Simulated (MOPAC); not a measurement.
**GeH₂SO: excited-state calculation**

GeH₂SO, SMILES [OH][Ge][SH], computed with PM6-DH2, closed shell, dispersion DH2, in an applied electric field, COSMO solvent ethanol (MOPAC 23.2.5).

The geometry comes from this level: PBE0-D4/def2-TZVP.

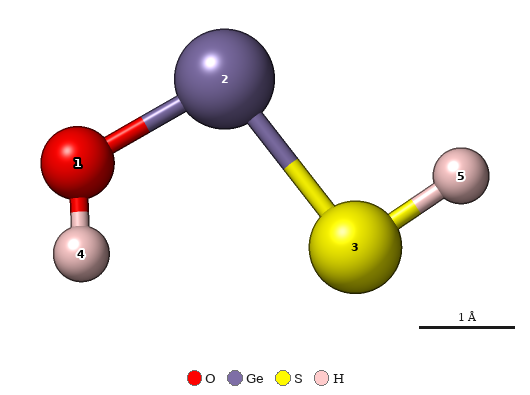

Fig. 1: The structure (ball-and-stick view, seen on its broad side; atoms are numbered from 1 in the order of the input). Sticks mark near contacts. Bond lengths as drawn: Ge–O 1.78 Å, Ge–S 2.26 Å, H–O 0.96 Å and H–S 1.34 Å.

**The input (calc.mop)**
```
EPS=24.9 C.I.=(2,1) FIELD=(-0.2,0,0.05) CISD 1SCF MECI PM6-DH2 AUX(PRECISION=9) THREADS=1


O  -1.34600 1 -1.00130 1  0.39980 1
Ge -0.89740 1  0.62890 1 -0.16420 1
S   1.34330 1  0.33650 1 -0.20630 1
H  -0.63250 1 -1.62520 1  0.56140 1
H   1.58270 1  1.58740 1 -0.63210 1
```

**File mol.sdf**
```

     RDKit          3D

  5  4  0  0  0  0  0  0  0  0999 V2000
   -1.3460   -1.0013    0.3998 O   0  0  0  0  0  0  0  0  0  0  0  0
   -0.8974    0.6289   -0.1642 Ge  0  0  0  0  0  3  0  0  0  0  0  0
    1.3433    0.3365   -0.2063 S   0  0  0  0  0  0  0  0  0  0  0  0
   -0.6325   -1.6252    0.5614 H   0  0  0  0  0  0  0  0  0  0  0  0
    1.5827    1.5874   -0.6321 H   0  0  0  0  0  0  0  0  0  0  0  0
  2  1  1  0
  3  2  2  0
  4  1  1  0
  5  3  1  0
M  CHG  2   2  -1   3   1
M  END
$$$$
```

Machine: 1 thread of Arm Neoverse V2, 24 GiB of memory available, shared host.

Launch command:
```bash
obabel mol.sdf -omop -xk "EPS=24.9 C.I.=(2,1) FIELD=(-0.2,0,0.05) CISD 1SCF MECI PM6-DH2 AUX(PRECISION=9) THREADS=1" -O calc.mop
mopac calc.mop
```

**Output**
```
MOPAC v23.2.5
PM6-DH2 CALCULATION RESULTS

 *  PM6-DH2    - CORRECT DISPERSION AND HYDROGEN BOND TERMS USING PM6-DH2
 *  CISD       - C.I. USES 1 AND 2 ELECTRON EXCITATIONS
 *  FIELD      - AN EXTERNAL ELECTRIC FIELD IS TO BE USED
 *  C.I.=(N,M) - 1 DOUBLY FILLED LEVELS USED IN A C.I. INVOLVING 2 M.O.'S
 *  EPS=24.9   - USE COSMO IMPLICIT SOLVATION MODEL
 *  1SCF       - DO 1 SCF AND THEN STOP
 *  THREADS=1  - MULTI-THREADING NOT USED
 *  AUX        - OUTPUT AUXILIARY INFORMATION
 *  MECI       - M.E.C.I. WORKING TO BE PRINTED
EPS=24.9 C.I.=(2,1) FIELD=(-0.2,0,0.05) CISD 1SCF MECI PM6-DH2 AUX(PRECISION=9) THREADS=1

   ATOM   CHEMICAL          X               Y               Z
  NUMBER   SYMBOL      (ANGSTROMS)     (ANGSTROMS)     (ANGSTROMS)

     1       O         -1.34600000  *  -1.00130000  *   0.39980000  *
     2      Ge         -0.89740000  *   0.62890000  *  -0.16420000  *
     3       S          1.34330000  *   0.33650000  *  -0.20630000  *
     4       H         -0.63250000  *  -1.62520000  *   0.56140000  *
     5       H          1.58270000  *   1.58740000  *  -0.63210000  *

          CARTESIAN COORDINATES

    NO.       ATOM           X           Y           Z

     1         O         -1.3460     -1.0013      0.3998
     2        Ge         -0.8974      0.6289     -0.1642
     3         S          1.3433      0.3365     -0.2063
     4         H         -0.6325     -1.6252      0.5614
     5         H          1.5827      1.5874     -0.6321

           Empirical Formula: H2 O Ge S  =     5 atoms

      MOLECULAR POINT GROUP   :   Cs

      RHF CALCULATION, NO. OF DOUBLY OCCUPIED LEVELS = 9

          THE ELECTRIC FIELD IS  -0.20000   0.00000   0.05000 VOLTS/ANGSTROM

          *********************************************
          *                                           *
          *                 WARNING                   *
          *                                           *
          *********************************************

          Dispersion parameters missing for Germanium

          *********************************************
          *                                           *
          *              END OF WARNING               *
          *                                           *
          *********************************************

 -------------------------------------------------------------------------------
 EPS=24.9 C.I.=(2,1) FIELD=(-0.2,0,0.05) CISD 1SCF MECI PM6-DH2 AUX(PRECISION=9) THREADS=1

     1SCF WAS SPECIFIED, SO BFGS WAS NOT USED
     SCF FIELD WAS ACHIEVED

                              PM6-DH2 CALCULATION

          FINAL HEAT OF FORMATION =        -60.83207 KCAL/MOL =    -254.52137 KJ/MOL
          VAN DER WAALS AREA      =        109.14 SQUARE ANGSTROMS

          DIELECTRIC ENERGY       =         -0.62546 EV
          COSMO AREA              =        109.14 SQUARE ANGSTROMS
          COSMO VOLUME            =         99.00 CUBIC ANGSTROMS

          IONIZATION POTENTIAL    =          8.834301 EV          STATE:   1 SINGLET A'
          HOMO LUMO ENERGIES (EV) =         -8.834 -0.665
          NO. OF FILLED LEVELS    =          9
          MOLECULAR WEIGHT        =        122.6652         POINT GROUP:  Cs

          MOLECULAR DIMENSIONS (Angstroms)

            Atom       Atom       Distance
            H     5    H     4     4.08073
            S     3   Ge     2     2.02758
            H     4   Ge     2     0.00044

          SCF CALCULATIONS        =          2

          WALL-CLOCK TIME         =      0.008 SECONDS
          COMPUTATION TIME        =      0.009 SECONDS

   ATOM   CHEMICAL          X               Y               Z
  NUMBER   SYMBOL      (ANGSTROMS)     (ANGSTROMS)     (ANGSTROMS)

     1       O         -1.34600000  *  -1.00130000  *   0.39980000  *
     2      Ge         -0.89740000  *   0.62890000  *  -0.16420000  *
     3       S          1.34330000  *   0.33650000  *  -0.20630000  *
     4       H         -0.63250000  *  -1.62520000  *   0.56140000  *
     5       H          1.58270000  *   1.58740000  *  -0.63210000  *

                             CARTESIAN COORDINATES

   1    O       -1.346000000    -1.001300000     0.399800000
   2   Ge       -0.897400000     0.628900000    -0.164200000
   3    S        1.343300000     0.336500000    -0.206300000
   4    H       -0.632500000    -1.625200000     0.561400000
   5    H        1.582700000     1.587400000    -0.632100000

           Empirical Formula: H2 O Ge S  =     5 atoms

      MOLECULAR POINT GROUP   :   Cs

                  EIGENVALUES
 -30.31763 -28.33928 -18.37262 -15.29786 -12.79213 -12.77452 -11.60147  -9.55878
  -8.83430  -0.66532   0.24291   0.84515   1.26607   2.18165   2.19478   2.25471
   2.30238   4.11891   5.47532

              NET ATOMIC CHARGES AND DIPOLE CONTRIBUTIONS

  ATOM NO.   TYPE          CHARGE      No. of ELECS.   s-Pop       p-Pop       d-Pop
    1          O          -0.790922        6.7909     1.74434     5.04658
    2         Ge           0.916760        3.0832     1.81126     1.27198
    3          S          -0.765046        6.7650     1.93325     4.70851     0.12328
    4          H           0.345152        0.6548     0.65485
    5          H           0.294056        0.7059     0.70594
 DIPOLE           X         Y         Z       TOTAL
 POINT-CHG.    -2.588     4.884    -1.446     5.713
 HYBRID         2.251    -2.459     0.629     3.393
 SUM           -0.336     2.425    -0.817     2.581

          ATOMIC ORBITAL ELECTRON POPULATIONS

     Atom    s        px        py        pz      x^2-y^2     xz        z^2       yz        xy
    1  O   1.74434   1.64879   1.54568   1.85210
    2 Ge   1.81126   0.52961   0.52021   0.22216
    3  S   1.93325   1.52837   1.33673   1.84342   0.06103   0.00971   0.01838   0.02504   0.00911
    4  H   0.65485
    5  H   0.70594

          MULTI-ELECTRON CONFIGURATION INTERACTION CALCULATION

          COMPONENT OF SPIN  =  0.0

           NO OF CONFIGURATIONS CONSIDERED = 4

 CONFIGURATIONS CONSIDERED IN C.I.
 M.O. NUMBER :         9  10
          ENERGY

              1        1   0
          0.0000       1   0

              2        1   0
          2.9628       0   1

              3        0   1
          2.9628       1   0

              4        0   1
          7.0482       0   1

  STATE       ENERGY (EV)        Q.N.  SPIN   SYMMETRY              POLARIZATION
         ABSOLUTE     RELATIVE                                X           Y           Z

    1+   -0.004042    0.000000     1+  SINGLET     A'
    2     2.686724    2.690766     1   TRIPLET     A"
    3     3.024382    3.028424     1   SINGLET     A"        0.0008      0.0104      0.1018
    4     6.623734    6.627776     2   SINGLET     A'
           The "+" symbol indicates the root used.

 *                    *
 * JOB ENDED NORMALLY *
 *                    *

 TOTAL JOB TIME:             0.02 SECONDS

 == MOPAC DONE ==
```

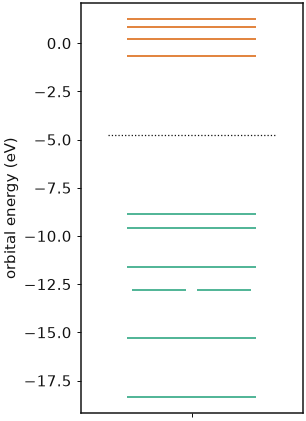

Fig. 2: Orbital energies near the frontier; the dotted line parts filled from empty levels, and levels within 0.02 eV of each other stand side by side. Highest filled −8.83 eV, lowest empty −0.67 eV, 8.16 eV apart.

**Results in brief**

```json
{"quantity": "outcome", "value": "converged"}
{"quantity": "heat of formation", "value": "−60.83 kcal/mol"}
{"quantity": "basis functions", "value": "19"}
{"quantity": "HOMO", "value": "−8.83 eV"}
{"quantity": "LUMO", "value": "−0.67 eV"}
{"quantity": "dipole moment", "value": "2.58 D"}
{"quantity": "peak memory", "value": "0.11 GiB"}
```

**Notes**

Settings chosen away from the usual ones: field. MOPAC's energies along a path are heats of formation.
